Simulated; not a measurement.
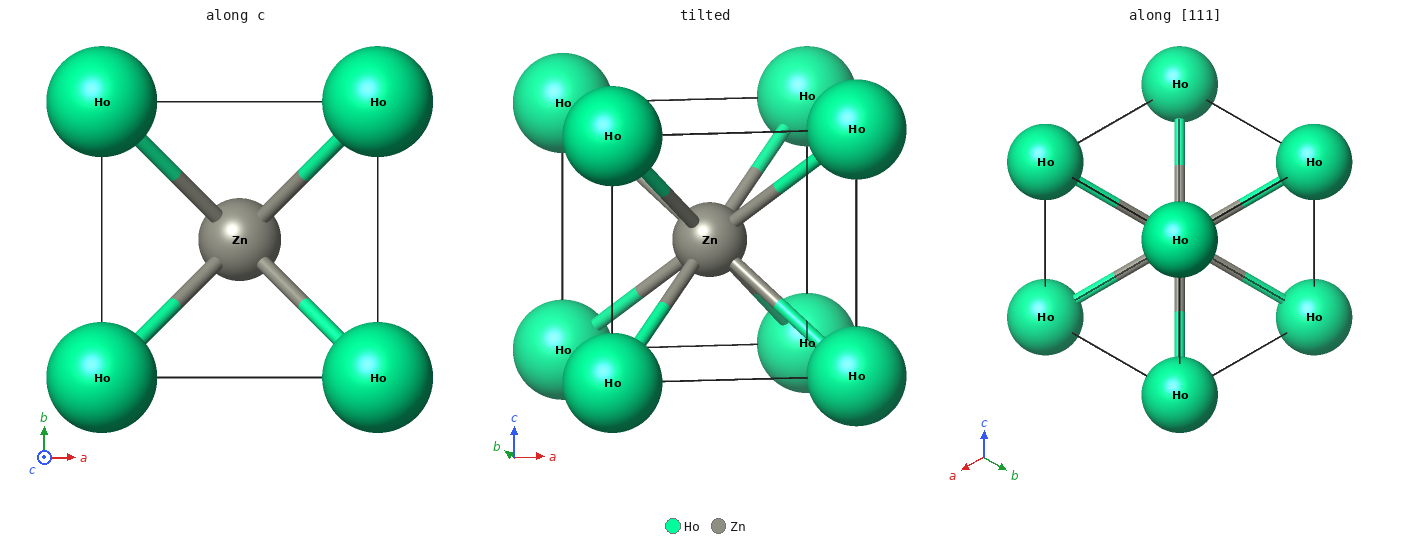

We look at a ball-and-stick model of the crystal along the c axis, slightly off an axis and along [111]. The parallelepiped is the conventional unit cell.

Cell: a = 3.58 Å, b = 3.58 Å, c = 3.58 Å, α = 90.00°, β = 90.00°, γ = 90.00°.

Question: Count the atoms and give the formula.

Answer: HoZn. The cell holds 1 Ho, 1 Zn, counting shared atoms by their share.

Question: What space-group symmetry does the structure have?

Answer: Pm-3m (No. 221), with Ho on 1a and Zn on 1b.

Question: Name the structure type.

Answer: Caesium chloride (CsCl, B2) type.

Question: What does the coordination shell of Zn look like?

Answer: Eight Ho in a cubic arrangement at about 3.1 Å.

Question: What is the topology of the bonding, in broad terms?

Answer: The bonds build a three-dimensional framework.

The initial geometry was a structure type known for this compound. Earlier steps of the study may have refined or changed the cell and positions. An electronic-structure calculation with the program was run on it.

The PBE single point behind this (2 atoms in its input) took 20 s on 2 threads of Arm Neoverse V1, with a peak memory of 0.35 GiB. Launch command: `dft run input.yaml --threads 2 --pin off --max-ram 2662MiB --backend cpu --events-out ev --progress --plain --runs-dir out`. The host was shared, and the program was a development build.
